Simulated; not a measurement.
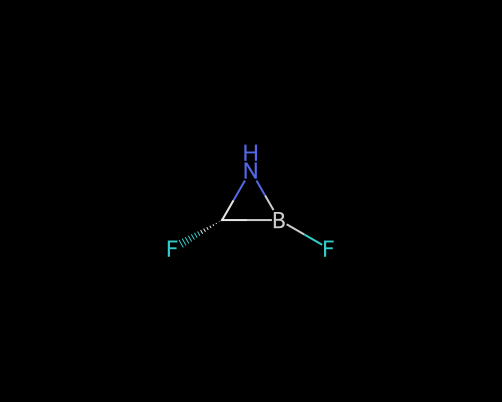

The computed structure is the end point of a PBE0-D4/def2-TZVP optimisation. Program: an electronic-structure code.

Compare HOMO energy (eV), dipole (D), HOMO–LUMO gap (eV) at these levels: B3LYP-D4/def2-TZVPP; PBE-D4/def2-TZVPP; r2SCAN-D4/def2-TZVPP; ωB97M-V/def2-TZVPP.

```csv
level,HOMO energy (eV),dipole (D),HOMO–LUMO gap (eV)
B3LYP-D4/def2-TZVPP,−8.05,2.35,8.34
PBE-D4/def2-TZVPP,−6.70,2.29,6.25
r2SCAN-D4/def2-TZVPP,−7.00,2.32,6.97
ωB97M-V/def2-TZVPP,−10.58,2.35,12.54
```

Run times: 4 timed runs behind this (inputs of 7 atoms) took 2.3 to 10 s of wall time each, on 2 threads of Arm Neoverse V1. The hosts were shared, so the times are rough. The program was a development build.
